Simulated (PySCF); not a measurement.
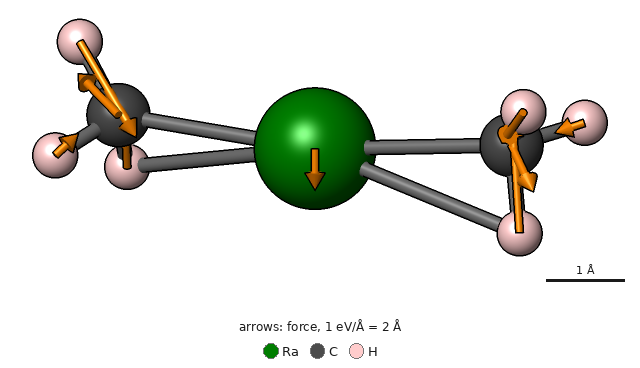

Starting geometry of C₂H₆Ra with the computed forces as orange arrows. The picture is a ball-and-stick view, seen at a tilt.

The start is a saddle point found before, displaced along its imaginary mode.

Level of theory: PySCF 2.14.0, RKS PBE, Ra CRENBL with ECP78, C def2-SVP, H def2-SVP; non-relativistic Hamiltonian with scalar-relativistic core potentials; density fitting. 

Is this structure relaxed? If not, where do the atoms go?

Answer. It isn't relaxed: the largest force vector, on an H atom, is 0.77 eV/Å. The final displacements follow the starting forces only in part (cosine between the two patterns 0.40). An H atom moves most after the best rigid fit: 1.89 Å. By element the largest moves are H 1.89 Å, Ra 1.64 Å, C 0.84 Å. Near-neighbour distances that change, for instance: C–Ra 2.940 → 2.750 Å, H–Ra 3.289 → 3.376 Å, C–H 1.154 → 1.117 Å, C–H 1.130 → 1.117 Å. Bond angles that change, for instance: C–Ra–C 170.6° → 99.2°, Ra–C–H 131.8° → 111.0°, Ra–C–H 97.1° → 114.9°. After 23 geometry steps the energy has fallen by 74.1 kJ/mol. The largest force component goes from 0.73 to 0.016 eV/Å.

Time and hardware: the PySCF run behind this (9 atoms in its input) took 78 s of wall time on 2 threads of Arm Neoverse V1. The host was shared with other jobs, which can slow a run.
